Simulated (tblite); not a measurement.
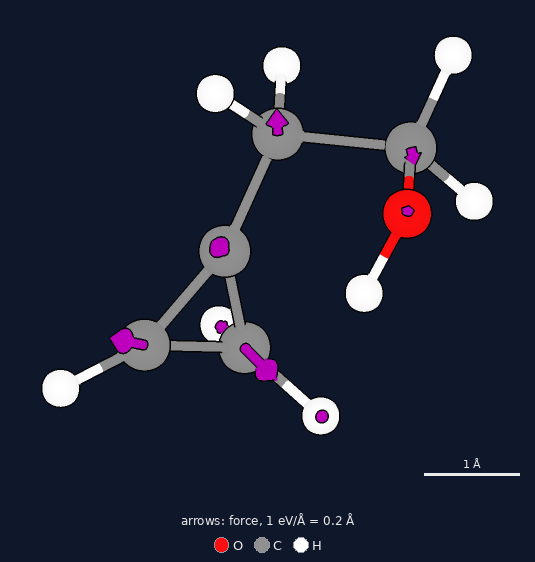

Starting geometry of C$_{5}$H$_{8}$O with the computed forces as purple arrows. A ball-and-stick model, seen from a free direction.

Level of theory: GFN2-xTB geometry optimisation, gas phase in tblite. 

### What follows when this structure is relaxed?

It isn't relaxed: the largest force vector, on a C atom, is 3.77 eV/Å. The final displacements follow the starting forces only in part (cosine between the two patterns 0.32). An H atom moves most after the best rigid fit: 0.14 Å. Largest moves by element: H 0.14 Å, O 0.09 Å, C 0.08 Å. Near-neighbour distances that change, for instance: C–C 1.433 → 1.503 Å, C–C 1.432 → 1.469 Å, C–O 1.425 → 1.405 Å, C–C 1.530 → 1.539 Å. Among the angles between lasting bonds that change: H–C–H 117.8° → 113.1°, C–C–H 148.0° → 144.1°, C–C–C 113.8° → 110.1°. After 51 geometry steps the energy has fallen by 0.273 eV. The run took 0.21 s on 1 thread of Arm Neoverse V1, on a shared host.
